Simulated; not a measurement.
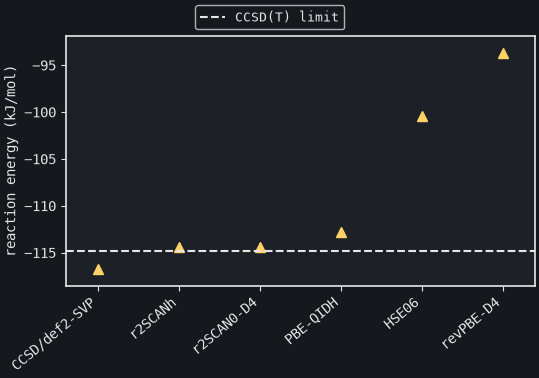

Electronic reaction energy of CH₆Cl₂Si₂ (C[SiH2][SiH](Cl)Cl) + CH₄O (CO) → CH₄Cl₂OSi (CO[SiH](Cl)Cl) + CH₆Si (C[SiH3]) (SMILES in brackets) at several levels (functionals in def2-TZVPP unless a basis is named), isolated molecules at PBE0-D4 triple-zeta geometries, minima by their frequencies, no zero-point or thermal terms. The line is frozen-core CCSD(T) at the basis limit (MP2 extrapolated from triple and quadruple zeta, plus CCSD(T) less MP2 in a smaller set). PBE-QIDH holds a correlation term that converges slowly with the basis, so part of the distance to the limit is basis error. No dispersion term is added to r2SCANh, PBE-QIDH and HSE06. The distance of CCSD/def2-SVP to the limit includes basis error.

**What do zero-point energy and temperature add?**

Zero-point change −4.3 kJ/mol; at 298.15 K and 1 bar the CCSD(T) limit plus thermal terms gives an enthalpy of reaction of −120.9 and a free energy of −116.2 kJ/mol (harmonic PBE0-D4 modes, ideal gas).

**What range do the values span, the line included?**

From −116.7 kJ/mol (CCSD/def2-SVP) to −93.7 kJ/mol (revPBE-D4).

Known limits of this run: one conformer of each flexible molecule.
